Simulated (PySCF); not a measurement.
# CH$_{3}$F$_{3}$Ge (SMILES [CH3][Ge]([F])([F])[F]): what the fields show

```xyz
8

Ge   -0.0405    0.0395   -0.8434
C     0.0934   -0.0721    1.0583
H    -0.9103    0.0087    1.4965
H     0.7279    0.7440    1.4288
H     0.5392   -1.0373    1.3343
F     1.4789   -0.0535   -1.6416
F    -0.7531    1.5026   -1.3949
F    -0.9972   -1.2176   -1.5216
```

Geometry: PBE0-D3(BJ)/def2-SVP.

Method: PySCF 2.14.0, CAM-B3LYP/def2-SVPD, SCF density, gas phase.

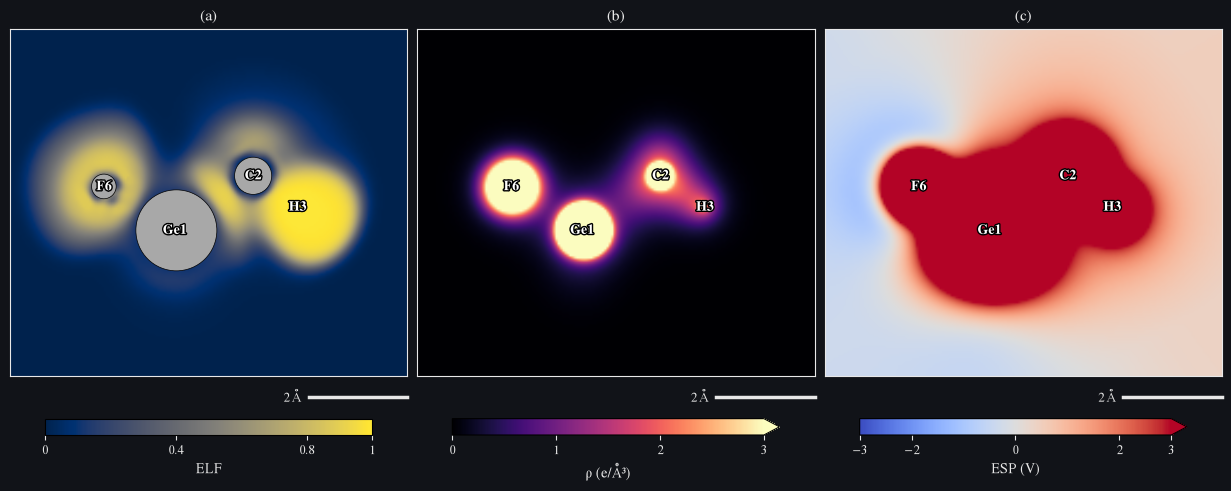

Figure 1. (a) ELF; (b) electron density; (c) electrostatic potential on the plane of atoms Ge1, C2 and H3. Grey discs cover the atomic cores in the ELF map.

Q: What does the map show?

A: The section cuts through Ge, C, H and F sites.
Ge–F (1.72 Å): ρ at the midpoint is about 0.96 e/Å³; the ELF peaks at about 0.80 in the valence shell of F, 0.5 Å from its nucleus, and is about 0.20 at the midpoint.
C–Ge (1.91 Å): ρ is about 0.97 e/Å³ halfway; the ELF peaks at about 0.90 in the valence shell of C, 0.7 Å from its nucleus, and is about 0.70 at the midpoint.
C–H (1.10 Å): the density is about 1.9 e/Å³ at the midpoint; the ELF climbs to about 1 towards the hydrogen, as it does in any bond to H: an ordinary covalent bond to hydrogen.
The ELF also peaks beside F6, away from the bonds: lone-pair regions.
In this plane, outside the dense part of the molecule, the potential is most negative (−1.0 V) near F6.

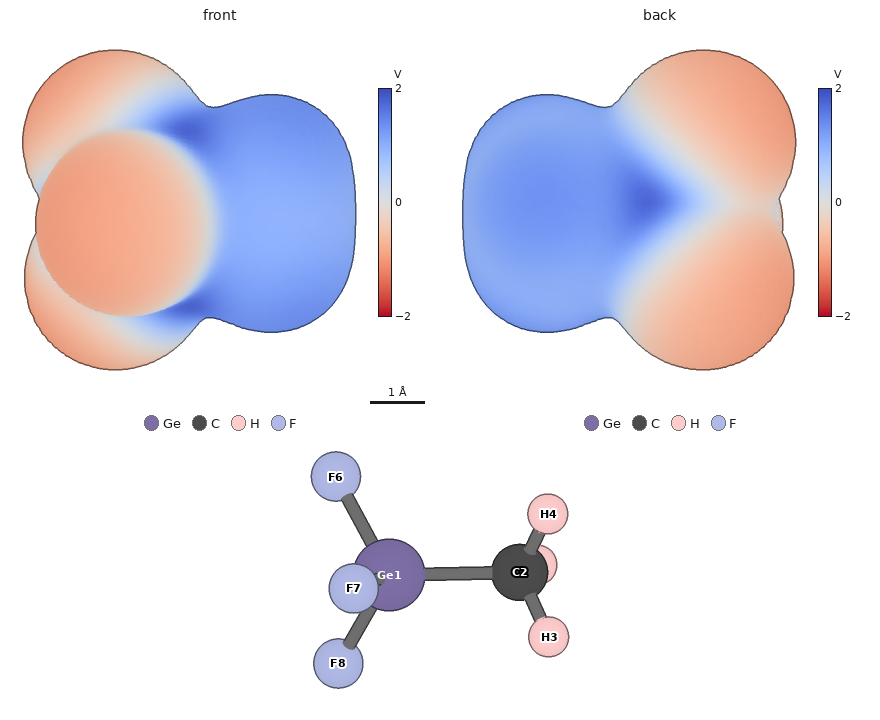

Figure 2. The molecular electrostatic potential painted on the density surface at 0.001 e/bohr³, seen from the front and from behind; red is negative and blue positive. The bare structure is drawn below in the same view.

Q: Describe the electrostatic potential map.

A: The most negative region (about −0.9 V) lies over F6, F7 and F8, the most positive (about +1.7 V) over Ge1.

Q: How polar is the molecule by this calculation?

A: Its dipole moment is 3.87 D.

Run time: the TDDFT CAM-B3LYP/def2-SVPD run behind this (8 atoms in its input) needed 88 s of wall time on one thread of Intel Xeon at 2.7 GHz, with a peak memory of 0.75 GiB. The host was shared, so the time is rough.
